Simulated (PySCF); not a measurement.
## Spin–spin coupling calculation of C4H7F

The run: spin–spin coupling calculation of C4H7F. Method and program: HCTH407/STO-3G indirect spin-spin coupling, non-relativistic, gas phase (PySCF 2.14.0).

Some settings of this run were made unusual or wrong on purpose. The geometry comes from this level: GFN2-xTB.

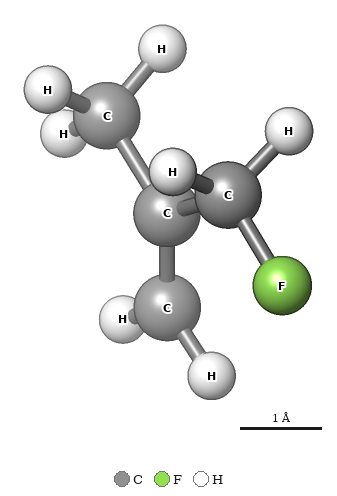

The input geometry (ball-and-stick view, seen at a tilt). Bond lengths as drawn: C–C 1.32 to 1.50 Å, C–F 1.37 Å and C–H 1.08 to 1.10 Å.

**Input**
```
{"job": {"kind": "j", "xc": "HCTH407", "basis": "STO-3G", "scf": {"max_cycle": 92}}, "charge": 0, "multiplicity": 1}
C      0.215935     1.381940    -0.645315
C      0.058147     0.189564    -0.097463
C      1.158547    -0.818391     0.037537
C     -1.261749    -0.279517     0.450585
F     -2.252389     0.659454     0.321454
H     -0.600193     2.078478    -0.724097
H      1.166651     1.703491    -1.033468
H      1.318872    -1.068099     1.085989
H      0.899206    -1.737118    -0.487937
H      2.084414    -0.428131    -0.374740
H     -1.606319    -1.176488    -0.079912
H     -1.179923    -0.505869     1.521340
```

The first line tells a small driver script what to run in PySCF; the rest is the geometry in Å.

Machine: 1 CPU thread, shared host.

Launch command:
```bash
OMP_NUM_THREADS=1 python <driver script> task.json out
```

**Output**
```
final grid: 94040 points
cycle   1  E = -253.1083391956  dE =  4.121e-01  |g| = 3.679e-01  |ddm| = 4.267e+00
cycle   2  E = -253.0391195773  dE =  6.922e-02  |g| = 6.255e-01  |ddm| = 1.388e+00
cycle   3  E = -253.1524217415  dE = -1.133e-01  |g| = 1.432e-01  |ddm| = 8.871e-01
cycle   4  E = -253.1587732388  dE = -6.351e-03  |g| = 3.199e-02  |ddm| = 2.103e-01
cycle   5  E = -253.1590830644  dE = -3.098e-04  |g| = 7.666e-03  |ddm| = 4.852e-02
cycle   6  E = -253.1591018447  dE = -1.878e-05  |g| = 9.129e-04  |ddm| = 1.095e-02
cycle   7  E = -253.1591021115  dE = -2.667e-07  |g| = 1.537e-04  |ddm| = 1.423e-03
cycle   8  E = -253.1591021199  dE = -8.395e-09  |g| = 2.534e-05  |ddm| = 2.782e-04
cycle   9  E = -253.1591021201  dE = -2.731e-10  |g| = 6.341e-06  |ddm| = 5.455e-05
converged SCF energy = -253.1591021201

Indirect spin-spin couplings (Hz)
  i      j    bonds     total        FC       PSO       DSO        SD
  0 C    1 C    1     50.724    57.558    -7.062     0.227         -
  0 C    2 C    2     -1.270    -1.016    -0.204    -0.051         -
  0 C    3 C    2     -1.995    -1.820    -0.151    -0.024         -
  0 C    4 F    3      0.323     1.161    -0.865     0.039    -0.011
  0 C    5 H    1    120.427   119.882    -0.340     0.885         -
  0 C    6 H    1    121.801   121.327    -0.359     0.833         -
  0 C    7 H    3      4.809     5.279    -0.067    -0.403         -
  0 C    8 H    3      4.804     5.274    -0.067    -0.403         -
  0 C    9 H    3      1.798     2.095    -0.312     0.015         -
  0 C   10 H    3      4.265     4.718    -0.057    -0.396         -
  0 C   11 H    3      4.261     4.716    -0.056    -0.398         -
  1 C    2 C    1     28.322    29.259    -1.166     0.229         -
  1 C    3 C    1     27.845    28.700    -1.146     0.291         -
  1 C    4 F    2      5.415     5.862    -0.916     0.059     0.410
  1 C    5 H    2     -6.672    -4.778    -1.531    -0.363         -
  1 C    6 H    2     -6.929    -5.025    -1.505    -0.399         -
  1 C    7 H    2     -7.306    -7.259     0.012    -0.060         -
  1 C    8 H    2     -7.301    -7.253     0.012    -0.060         -
  1 C    9 H    2     -5.052    -4.778    -0.177    -0.096         -
  1 C   10 H    2     -4.820    -4.839     0.015     0.004         -
  1 C   11 H    2     -4.800    -4.817     0.014     0.004         -
  2 C    3 C    2      1.218     1.227    -0.029     0.020         -
  2 C    4 F    3     -2.222    -2.154     0.002    -0.292     0.222
  2 C    5 H    3      6.272     6.778     0.002    -0.508         -
  2 C    6 H    3      3.350     3.491    -0.099    -0.042         -
  2 C    7 H    1     96.425    95.751    -0.075     0.749         -
  2 C    8 H    1     96.497    95.823    -0.075     0.749         -
  2 C    9 H    1     97.044    96.398    -0.091     0.738         -
  2 C   10 H    3      0.583     0.589    -0.011     0.005         -
  2 C   11 H    3      0.588     0.592    -0.012     0.007         -
  3 C    4 F    1   -218.646  -214.115   -11.379     1.131     5.717
  3 C    5 H    3      3.011     3.133    -0.088    -0.033         -
  3 C    6 H    3      5.438     5.882     0.024    -0.469         -
  3 C    7 H    3      0.979     0.858     0.033     0.089         -
  3 C    8 H    3      0.983     0.859     0.033     0.090         -
  3 C    9 H    3      4.586     4.869     0.111    -0.394         -
  3 C   10 H    1    102.989   102.069    -0.267     1.187         -
  3 C   11 H    1    102.971   102.051    -0.267     1.187         -
  4 F    5 H    4     -0.970    -0.928    -1.462     1.186     0.233
  4 F    6 H    4      0.506     1.649     0.437    -1.397    -0.182
  4 F    7 H    4      0.768     0.099     1.566    -0.965     0.068
  4 F    8 H    4      0.766     0.097     1.566    -0.968     0.071
  4 F   10 H    2     29.731    22.081    11.079    -0.612    -2.818
  4 F   11 H    2     29.712    22.071    11.073    -0.611    -2.821
  5 H    6 H    2     -7.101    -4.627     0.718    -3.192         -
  5 H    7 H    4     -3.777    -2.310     0.269    -1.737         -
  5 H    8 H    4     -3.771    -2.304     0.269    -1.737         -
  5 H    9 H    4     -2.270    -0.779     0.192    -1.683         -
  5 H   10 H    4     -3.750    -2.555     0.200    -1.394         -
  5 H   11 H    4     -3.742    -2.538     0.202    -1.407         -
  6 H    7 H    4     -3.714    -2.664     0.173    -1.223         -
  6 H    8 H    4     -3.713    -2.660     0.173    -1.226         -
  6 H    9 H    4      0.970    -0.087    -0.426     1.483         -
  6 H   10 H    4     -3.886    -2.422     0.279    -1.743         -
  6 H   11 H    4     -3.856    -2.391     0.280    -1.745         -
  7 H    8 H    2    -17.340   -15.510     0.597    -2.427         -
  7 H    9 H    2    -15.271   -13.323     0.597    -2.545         -
  7 H   10 H    4     -1.266    -0.872     0.140    -0.535         -
  8 H    9 H    2    -15.257   -13.306     0.597    -2.548         -
  8 H   11 H    4     -1.244    -0.863     0.136    -0.517         -
  9 H   10 H    4     -1.622    -0.467     0.342    -1.497         -
  9 H   11 H    4     -1.625    -0.467     0.342    -1.499         -
 10 H   11 H    2    -14.019   -12.653     0.473    -1.838         -
```

**Outcome**

| quantity | value |
| --- | --- |
| outcome | converged |
| total energy | −253.159102 hartree |
| HOMO | −3.34 eV |
| LUMO | 2.13 eV |
| dipole moment | 1.13 D |
| wall time | 3 s |
| peak memory | 0.45 GiB |

**Diagnosis**

Some settings of this run were drawn to be unusual or wrong. It converged; results that depend on the unusual settings are not reference values.

Hardware: one thread of Arm Neoverse V1. The machine was shared with other jobs.
